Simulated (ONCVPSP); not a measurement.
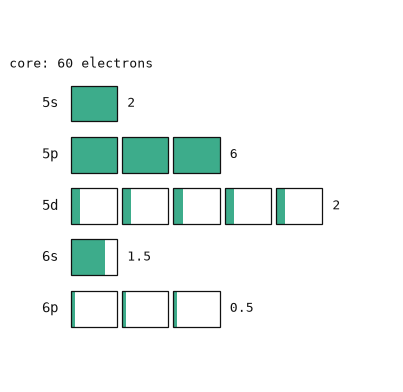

Fig. 1: The valence shells of the reference configuration: a box for each of the 2l + 1 orbitals, shaded by the share of the shell that is filled, with the electron count at the right.

# Pseudopotential generation for Hf

System: hafnium (Hf, Z = 72), core [Kr] 4d10 4f14, reference valence 5s2 5p6 5d2 6s1.5 6p0.5, valence charge 12.
Method: ONCV potential, revPBE, scalar-relativistic, made with ONCVPSP 4.0.1.

### Log (extracts)
```
ONCVPSP  (Optimized Norm-Conservinng Vanderbilt PSeudopotential)
scalar-relativistic version 4.0.1

#   n    l    f        energy (Ha)
    1    0    2.00    -2.3993952E+03
    2    0    2.00    -4.1036357E+02
    2    1    6.00    -3.6027657E+02
    3    0    2.00    -9.3525587E+01
    3    1    6.00    -7.8565392E+01
    3    2   10.00    -6.0877973E+01
    4    0    2.00    -1.8865969E+01
    4    1    6.00    -1.3959460E+01
    4    2   10.00    -7.6227444E+00
    4    3   14.00    -6.4539503E-01
    5    0    2.00    -2.4900033E+00
    5    1    6.00    -1.3344339E+00
    5    2    2.00    -1.1948220E-01
    6    0    1.50    -2.0298160E-01
    6    1    0.50    -6.3059230E-02

Reference configufation results
  iterations    38
  all-electron total energy (Ha)   -1.50784864D+04

Begin loop to  construct optimized pseudo wave functions
and semi-local pseudopoentials for all angular momenta

Calculating optimized projector #   1

 for l=   0

    Fraction of norm inside rc  0.974525
    Optimizing pswf for qcut=   5.09 a_B^-1,  ecut=  12.96 Ha
    Residual kinetic energy error=  1.46D-05 Ha

    Energy error per electron        Cutoff
         Ha          eV             Ha
         0.01000     0.27211        4.19
         0.00100     0.02721        5.71
         0.00010     0.00272       10.49
         0.00001     0.00027       17.67

Calculating optimized projector #   2

 for l=   0

    Fraction of norm inside rc  0.087367
    Optimizing pswf for qcut=   5.09 a_B^-1,  ecut=  12.96 Ha
    Residual kinetic energy error=  4.27D-05 Ha

    Energy error per electron        Cutoff
         Ha          eV             Ha
         0.01000     0.27211        3.49
         0.00100     0.02721        7.43
         0.00010     0.00272       11.75
         0.00001     0.00027       29.22

Calculating optimized projector #   1

 for l=   1

    Fraction of norm inside rc  0.983504
    Optimizing pswf for qcut=   5.90 a_B^-1,  ecut=  17.42 Ha
    Residual kinetic energy error=  2.43D-08 Ha

    Energy error per electron        Cutoff
         Ha          eV             Ha
         0.01000     0.27211        8.05
         0.00100     0.02721       10.36
         0.00010     0.00272       12.44
         0.00001     0.00027       14.01

Calculating optimized projector #   2

 for l=   1

    Fraction of norm inside rc  0.066682
    Optimizing pswf for qcut=   5.90 a_B^-1,  ecut=  17.42 Ha
    Residual kinetic energy error=  4.59D-09 Ha

    Energy error per electron        Cutoff
         Ha          eV             Ha
         0.01000     0.27211        5.07
         0.00100     0.02721        7.85
         0.00010     0.00272       10.16
         0.00001     0.00027       12.04

   Wellstate for l =  2  n =  7
     eigenvalue =   1.0805
     asymptotic potential =   1.5805
     half-point radius =  5.6321

   Wellstate for l =  2  n =  8
     eigenvalue =   2.2805
     asymptotic potential =   2.7805
     half-point radius =  5.2337

Calculating optimized projector #   1

 for l=   2

    Fraction of norm inside rc  0.719523
    Optimizing pswf for qcut=   5.70 a_B^-1,  ecut=  16.26 Ha
    Residual kinetic energy error=  3.93D-08 Ha

    Energy error per electron        Cutoff
         Ha          eV             Ha
         0.01000     0.27211        7.49
         0.00100     0.02721        9.91
         0.00010     0.00272       11.82
         0.00001     0.00027       13.32

Calculating optimized projector #   2

 for l=   2

    Fraction of norm inside rc  0.208329
    Optimizing pswf for qcut=   5.70 a_B^-1,  ecut=  16.26 Ha
    Residual kinetic energy error=  4.35D-07 Ha

    Energy error per electron        Cutoff
         Ha          eV             Ha
         0.01000     0.27211        8.18
         0.00100     0.02721       10.74
         0.00010     0.00272       12.82
         0.00001     0.00027       14.35

Calculating optimized projector #   3

 for l=   2

    Fraction of norm inside rc  0.210820
    Optimizing pswf for qcut=   5.70 a_B^-1,  ecut=  16.26 Ha
    Residual kinetic energy error=  3.87D-06 Ha

    Energy error per electron        Cutoff
         Ha          eV             Ha
         0.01000     0.27211        9.57
         0.00100     0.02721       11.99
         0.00010     0.00272       13.88
         0.00001     0.00027       15.97

   Wellstate for l =  3  n =  5
     eigenvalue =   0.2900
     asymptotic potential =   0.7900
     half-point radius =  8.1609

   Wellstate for l =  3  n =  7
     eigenvalue =   2.8900
     asymptotic potential =   3.3900
     half-point radius =  4.2286

Calculating optimized projector #   1

 for l=   3

    Fraction of norm inside rc  0.016967
    Optimizing pswf for qcut=   5.30 a_B^-1,  ecut=  14.02 Ha
    Residual kinetic energy error=  6.06D-05 Ha

    Energy error per electron        Cutoff
         Ha          eV             Ha
         0.01000     0.27211        1.90
         0.00100     0.02721        8.41
         0.00010     0.00272       13.17
         0.00001     0.00027       33.84

Calculating optimized projector #   2

 for l=   3

    Fraction of norm inside rc  0.193462
    Optimizing pswf for qcut=   5.30 a_B^-1,  ecut=  14.02 Ha
    Residual kinetic energy error=  1.48D-01 Ha

    Energy error per electron        Cutoff
         Ha          eV             Ha
         0.01000     0.27211       46.39
         0.00100     0.02721       53.92
         0.00010     0.00272       70.80

Construct Vanderbilt / Kleinmman-Bylander projectors

B matrix Hermiticity error, ll=   0
   1   2    2.5816E-04

  Orthonormal projector coefficients  4.3715E+00  1.6281E+00

B matrix Hermiticity error, ll=   1
   1   2    7.6830E-05

  Orthonormal projector coefficients -1.2227E+00  9.3775E-01

B matrix Hermiticity error, ll=   2
   1   2   -7.0169E-05
   1   3    1.1361E-04
   2   3    7.4209E-05

  Orthonormal projector coefficients  5.1369E-01 -4.0857E-01 -1.5076E-01

B matrix Hermiticity error, ll=   3
   1   2   -4.7362E-05

  Orthonormal projector coefficients -2.4364E+01  1.2455E+00

Pseudoatom total energy  -49.593073

Diagnostic tests using Vanderbilt-Kleinman-Bylander pseudopotentials
  1 or more projectors used as specified by nproj input data

   l    rcore       rmatch      e in        delta e   norm test  slope test

   0   2.0072108   2.0681540  -2.4900033   0.0000150   1.0001184   1.0001074
   0   2.0072108   2.0681540  -0.2029816   0.0000081   1.0000712   1.0000053

   1   2.6115848   2.6908782  -1.3344339   0.0000005   1.0001577   1.0001507
   1   2.6115848   2.6908782  -0.0630592   0.0000006   1.0000123   1.0000112

   2   2.9084914   2.9967995  -0.1194822  -0.0000004   1.0000449   1.0000460
   2   2.9084914   2.9967995   1.0805178   0.0000087   1.0001264   1.0001264
   2   2.9084914   2.9967995   2.2805178   0.0000013   1.0001901   1.0001901

   3   2.2623125   2.3310012   0.2900000   0.0000097   1.0002932   1.0002932
   3   2.2623125   2.3310012   2.8900000   0.0000007   1.0003947   1.0003947

 Testing for bound ghosts
   n   l    E NL Schr. Eq   E Basis Diag.   E Cutoff

   1   0       -2.489988       -2.489956     47.43
   2   0       -0.202973       -0.178913     47.43

   2   1       -1.334433       -1.334303     33.04
   3   1       -0.063059       -0.040290     33.04

   3   2       -0.119483       -0.118917     65.52

       3                       -3.628306     57.03  WARNING - GHOST(-)

 Testing for highly-localized positive-energy ghosts
       l    <radius>/rc     E Basis Diag.   E Cutoff

Test configuration 0

   n   l     f        eae           eps        diff
   1   0  2.0000-2399.39515681
   2   0  2.0000 -410.36357147
   2   1  6.0000 -360.27656955
   3   0  2.0000  -93.52558704
   3   1  6.0000  -78.56539246
   3   2 10.0000  -60.87797333
   4   0  2.0000  -18.86596875
   4   1  6.0000  -13.95946008
   4   2 10.0000   -7.62274438
   4   3 14.0000   -0.64539503
   5   0  2.0000   -2.49000327   -2.48998832    1.50D-05
   5   1  6.0000   -1.33443387   -1.33443337    4.96D-07
   5   2  2.0000   -0.11948220   -0.11948260   -4.02D-07
   6   0  1.5000   -0.20298160   -0.20297345    8.15D-06
   6   1  0.5000   -0.06305923   -0.06305863    5.96D-07

    Total energies and differences
      AE_ref= -1.50784864D+04  AE_tst= -1.50784864D+04  dif=  0.00D+00
      PS_ref= -4.95930726D+01  PS_tst= -4.95930726D+01  dif= -1.80D-12
      PSP excitation error=  1.80D-12

Test configuration 1

   n   l     f        eae           eps        diff
   1   0  2.0000-2399.36727504
   2   0  2.0000 -410.33607104
   2   1  6.0000 -360.24907031
   3   0  2.0000  -93.49805620
   3   1  6.0000  -78.53786253
   3   2 10.0000  -60.85046117
   4   0  2.0000  -18.83838988
   4   1  6.0000  -13.93188956
   4   2 10.0000   -7.59520459
   4   3 14.0000   -0.61787571
   5   0  2.0000   -2.46232688   -2.46144962    8.77D-04
   5   1  6.0000   -1.30677210   -1.30634214    4.30D-04
   5   2  2.0000   -0.09707260   -0.09706091    1.17D-05
   6   0  2.0000   -0.18600894   -0.18601441   -5.47D-06

    Total energies and differences
      AE_ref= -1.50784864D+04  AE_tst= -1.50785552D+04  dif= -6.88D-02
      PS_ref= -4.95930726D+01  PS_tst= -4.96619070D+01  dif= -6.88D-02
      PSP excitation error=  2.64D-05

Test configuration 2

   n   l     f        eae           eps        diff
   1   0  2.0000-2399.62257185
   2   0  2.0000 -410.58975917
   2   1  6.0000 -360.50282081
   3   0  2.0000  -93.75171006
   3   1  6.0000  -78.79152126
   3   2 10.0000  -61.10404183
   4   0  2.0000  -19.09207578
   4   1  6.0000  -14.18554109
   4   2 10.0000   -7.84873506
   4   3 14.0000   -0.87126759
   5   0  2.0000   -2.71570044   -2.71695957   -1.26D-03
   5   1  6.0000   -1.56081233   -1.56135573   -5.43D-04
   5   2  2.0000   -0.33532611   -0.33538472   -5.86D-05
   6   0  1.0000   -0.39941207   -0.39921993    1.92D-04

    Total energies and differences
      AE_ref= -1.50784864D+04  AE_tst= -1.50782647D+04  dif=  2.22D-01
      PS_ref= -4.95930726D+01  PS_tst= -4.93714049D+01  dif=  2.22D-01
      PSP excitation error= -1.90D-05

Test configuration 3

   n   l     f        eae           eps        diff
   1   0  2.0000-2399.92376294
   2   0  2.0000 -410.88876040
   2   1  6.0000 -360.80192604
   3   0  2.0000  -94.05016509
   3   1  6.0000  -79.08998786
   3   2 10.0000  -61.40247216
   4   0  2.0000  -19.39068347
   4   1  6.0000  -14.48416070
   4   2 10.0000   -8.14727086
   4   3 14.0000   -1.16951570
   5   0  2.0000   -3.01384792   -3.01866639   -4.82D-03
   5   1  6.0000   -1.85807899   -1.86034754   -2.27D-03
   5   2  2.0000   -0.60944560   -0.60925413    1.91D-04

    Total energies and differences
      AE_ref= -1.50784864D+04  AE_tst= -1.50777490D+04  dif=  7.37D-01
      PS_ref= -4.95930726D+01  PS_tst= -4.88561705D+01  dif=  7.37D-01
      PSP excitation error=  4.24D-04

Test configuration 4

   n   l     f        eae           eps        diff
   1   0  2.0000-2399.48853622
   2   0  2.0000 -410.45659504
   2   1  6.0000 -360.36962065
   3   0  2.0000  -93.61861906
   3   1  6.0000  -78.65842708
   3   2 10.0000  -60.97098234
   4   0  2.0000  -18.95895798
   4   1  6.0000  -14.05243593
   4   2 10.0000   -7.71568733
   4   3 14.0000   -0.73830531
   5   0  2.0000   -2.58275461   -2.58277499   -2.04D-05
   5   1  6.0000   -1.42767672   -1.42763818    3.85D-05
   5   2  2.0000   -0.21116369   -0.21119849   -3.48D-05
   6   0  1.5000   -0.28949821   -0.28945538    4.28D-05

    Total energies and differences
      AE_ref= -1.50784864D+04  AE_tst= -1.50784366D+04  dif=  4.97D-02
      PS_ref= -4.95930726D+01  PS_tst= -4.95433453D+01  dif=  4.97D-02
      PSP excitation error= -1.17D-05
```

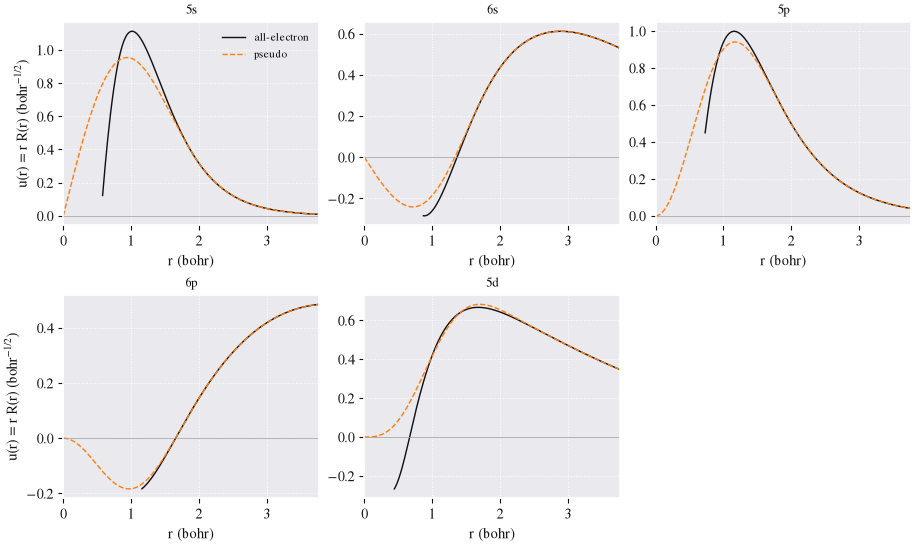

Fig. 2: Pseudo-waves (dashed) against the all-electron radial functions (solid). The innermost oscillations of some all-electron curves aren't drawn. Reference configuration 5s2 5p6 5d2 6s1.5 6p0.5.

- Matching radii: 5s at 2.00 bohr; 6s at 2.00 bohr; 5p at 2.60 bohr; 6p at 2.60 bohr; 5d at 2.90 bohr. The curves merge smoothly, so the plot gives these only roughly.
- Nodes of the pseudo-waves: 5s has no node; 6s has a node at about 1.3 bohr; 5p has no node; 6p has a node at about 1.7 bohr; 5d has no node. A node in 6s and 6p is expected, since a lower shell of the same l is also in the valence and the two must stay orthogonal. The potential isn't sound: its ghost test gives GHOST(-) flagged for f at -98.7 eV; no localised positive-energy state flagged.

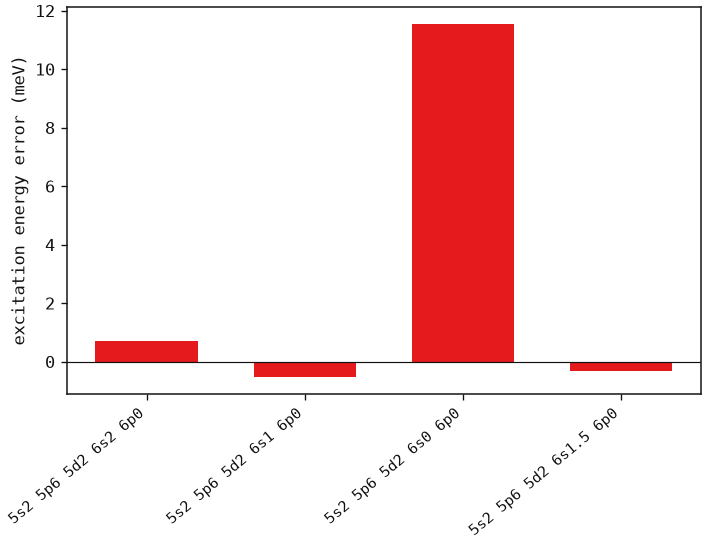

Fig. 3: Errors, all-electron minus pseudo, of the energies of valence configurations relative to the unpolarised reference 5s2 5p6 5d2 6s1.5 6p0.5.

- Worst configuration: 5s2 5p6 5d2 6s0 6p0 (charge +2): the error is +12 meV on an all-electron energy of +20.06 eV relative to the reference, or 0.058 %.
- Errors in meV: 5s2 5p6 5d2 6s2 6p0: +0.7; 5s2 5p6 5d2 6s1 6p0: -0.5; 5s2 5p6 5d2 6s0 6p0: +12; 5s2 5p6 5d2 6s1.5 6p0: -0.3.
- Configurations within 10 meV and within 50 meV: 3 and 4 of 4.

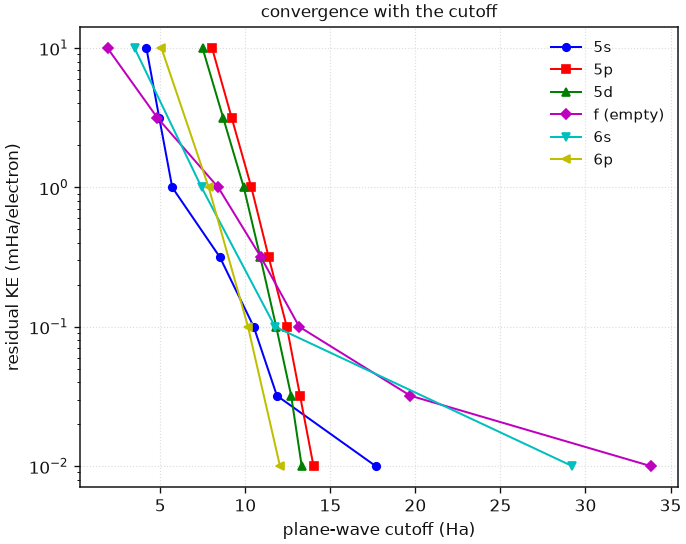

Fig. 4: Residual kinetic energy of the pseudo-waves (the first of each channel, and further valence shells) beyond the plane-wave cutoff, as the generator prints it.

- Cutoffs for 1 mHa per electron: 5p: 10 Ha; 5d: 9.9 Ha; f (empty): 8.4 Ha; 6p: 7.8 Ha; 6s: 7.4 Ha; 5s: 5.7 Ha.
- Cutoffs for the occupied states: 10 Ha for 1 mHa and 12 Ha for 0.1 mHa per electron. The first is set by 5p.

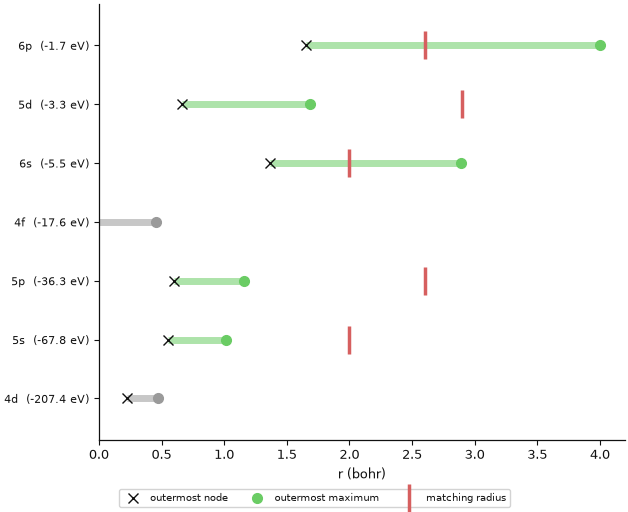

Fig. 5: Outer shells of the all-electron reference atom: each bar runs from the outermost node (or the nucleus) to the outermost maximum of u(r); the tick is the radius chosen for the pseudo-wave. Shells without a tick have no pseudo-wave of their own. Levels, nodes and maxima are from ld1.x, scalar-relativistic.

- Radii against the shells: 5s: 2.00 bohr, outside the maximum; 5p: 2.60 bohr, outside the maximum; 6s: 2.00 bohr, between node and maximum; 5d: 2.90 bohr, outside the maximum; 6p: 2.60 bohr, between node and maximum.

### Input file
```
# ATOM AND REFERENCE CONFIGURATION
# atsym  z   nc   nv     iexc    psfile
  Hf 72.00   10    5  -102130      upf
#
#   n    l    f
    1    0    2.00
    2    0    2.00
    2    1    6.00
    3    0    2.00
    3    1    6.00
    3    2   10.00
    4    0    2.00
    4    1    6.00
    4    2   10.00
    4    3   14.00
    5    0    2.00
    5    1    6.00
    5    2    2.00
    6    0    1.50
    6    1    0.50
#
# PSEUDOPOTENTIAL AND OPTIMIZATION
# lmax
    3
#
#   l,   rc,      ep,       ncon, nbas, qcut
    0    2.00    0.00    3    7    5.10
    1    2.60    0.00    4    7    5.90
    2    2.90    0.00    4    9    5.70
    3    2.25    0.29    4    7    5.30
#
# LOCAL POTENTIAL
# lloc, lpopt,  rc(5),   dvloc0
    4    5    1.35    6.00
#
# VANDERBILT-KLEINMAN-BYLANDER PROJECTORs
# l, nproj, debl
    0    2    2.20
    1    2    0.60
    2    3    1.20
    3    2    2.60
#
# MODEL CORE CHARGE
# icmod, fcfact, rcfact
    0    0.00    0.00
#
# LOG DERIVATIVE ANALYSIS
# epsh1, epsh2, depsh
   -4.00    5.00    0.02
#
# OUTPUT GRID
# rlmax, drl
    6.00    0.01
#
# TEST CONFIGURATIONS
# ncnf
    4
# nvcnf
#   n    l    f
    5
    5    0    2.00
    5    1    6.00
    5    2    2.00
    6    0    2.00
    6    1    0.00
#
    5
    5    0    2.00
    5    1    6.00
    5    2    2.00
    6    0    1.00
    6    1    0.00
#
    5
    5    0    2.00
    5    1    6.00
    5    2    2.00
    6    0    0.00
    6    1    0.00
#
    5
    5    0    2.00
    5    1    6.00
    5    2    2.00
    6    0    1.50
    6    1    0.00
#
```

Run as:
```bash
oncvpsp.x < Hf.dat > Hf.out
```

### Results in brief

- outcome: generated, with a ghost state
- cutoffs needed: 10 Ha and 12 Ha (the cutoffs at which the residual kinetic energy of the hardest occupied pseudo-wave falls to 1 and 0.1 mHa per electron)
- ghost test: GHOST(-) flagged for f at -98.7 eV; no localised positive-energy state flagged
- largest excitation error: +12 meV (all-electron minus pseudo) for 5s2 5p6 5d2 6s0 6p0, out of 4 test configurations
- range over which the phases arctan(r R′/R) at the test radius agree within 0.05 rad (a looser test near the poles than one of phase shifts): s: over the whole range computed; p: up to about 3.2 Ha; d: over the whole range computed; f: not judged, the stored energies step over a narrow level
- hardware: 1 CPU thread, shared host
- wall time: 6.9 s

### Notes

The potential has a bound ghost state, so it can't be used as it stands.
